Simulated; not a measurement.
# Which axis? Three views of GaH₃

GaH₃ in the orthorhombic space group Imma, a = 4.853 Å, b = 6.448 Å and c = 4.457 Å. Cell and atoms were relaxed with LDA.

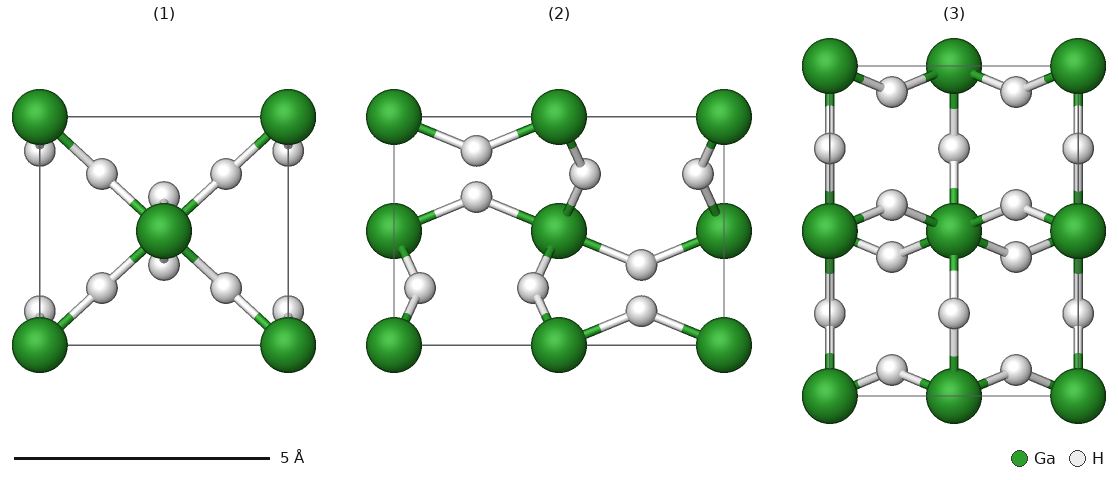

## Read from the plot

1. Panel (1) looks down which axis?
2. Panel (2) looks down which axis?
3. Panel (3) looks down which axis?

## Answers

1. Down b: its outline is spanned by a and c (4.85 by 4.46 Å), which the scale bar confirms.
2. Down a: its outline is spanned by b and c (6.45 by 4.46 Å), which the scale bar confirms.
3. Down c: its outline is spanned by a and b (4.85 by 6.45 Å), which the scale bar confirms.

Atoms that lie behind one another merge in such a view: the 29 balls drawn show at 17 places down a, 15 places down b and 23 places down c.

This arrangement was built for the calculation; it isn't taken from a measured crystal.

The run (cell relaxation, LDA, GaH3, 8 atoms, k-mesh 10×10×10, cutoff 420 eV) took 7.3 s on 4 threads of Arm Neoverse V2, shared host.
